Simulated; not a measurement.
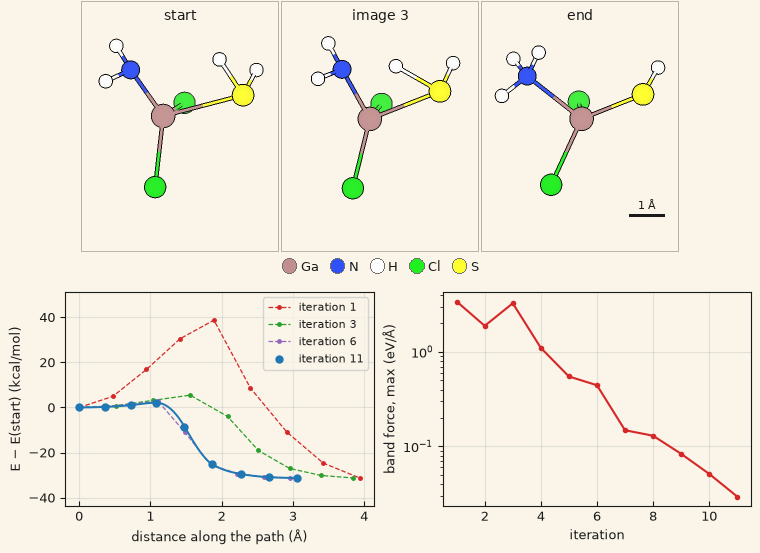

A nudged-elastic-band calculation for GaNH4SCl2. Images are numbered from 0 (start) to 8 (end). The plot follows the band through its iterations. A ball-and-stick model, seen at a tilt.

All numbers below come from an electronic-structure code, RKS B3LYP-D4/def2-SVP. Set-up: 7 movable images; climbing image; force threshold 0.03 eV/Å; iteration limit 60; starting path through a guess of the saddle point.

Judge this run.

The result is final at these settings. The band converged in 11 iterations. The largest component of the band force went from 3.4 to 0.03 eV/Å. The climbing image converged on the top of the path. Its vibrational analysis gives one imaginary mode (449i cm⁻¹), as a transition state must have. The first iteration put the highest image at 38.7 kcal/mol. Forward barrier 2.1 kcal/mol, backward barrier 33.4 kcal/mol, with image 3 at the top; the reaction energy is −31.2 kcal/mol.

Cost: 2.8 min on 4 threads of Arm Neoverse V2, with other jobs on the host, peak memory 0.33 GiB.
